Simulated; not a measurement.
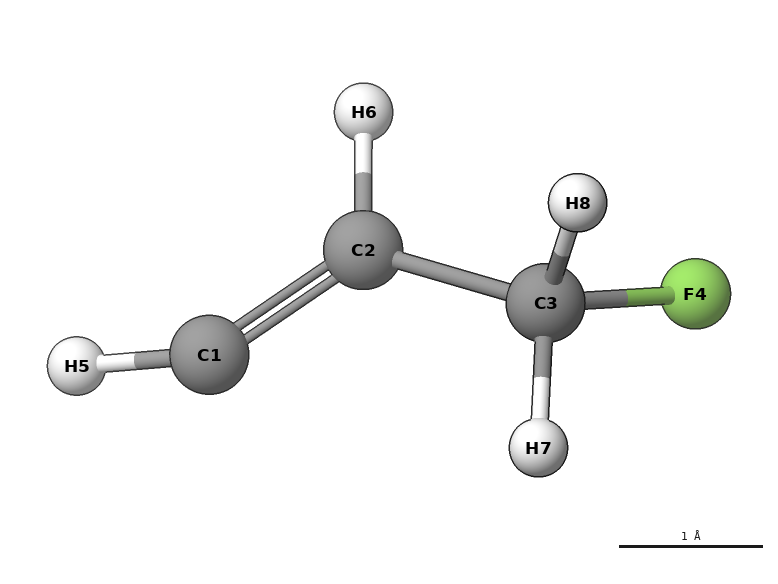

Simulated data, not a measurement (program: the program).

Numbered structure. Charge 0, doublet. Geometry: moved along internal coordinates away from the minimum.

Describe the coordination of atom 3.

C3 has 4 neighbours (C2 at 1.49, F4 at 1.38, H7 at 1.09, H8 at 1.10 Å); the arrangement is tetrahedral.

What is the geometry at C1?

C1 has 2 neighbours (C2 at 1.30, H5 at 1.08 Å); the arrangement is bent.

What is the geometry at C2?

C2 has 3 neighbours (C1 at 1.30, C3 at 1.49, H6 at 1.09 Å); the arrangement is trigonal planar.

What is the dihedral angle C1–C2–C3–F4?

127° in size, that is anticlinal.

The run behind this (8 atoms in its input) took 1.4 s on 4 threads (processor not recorded). The program was a development build.
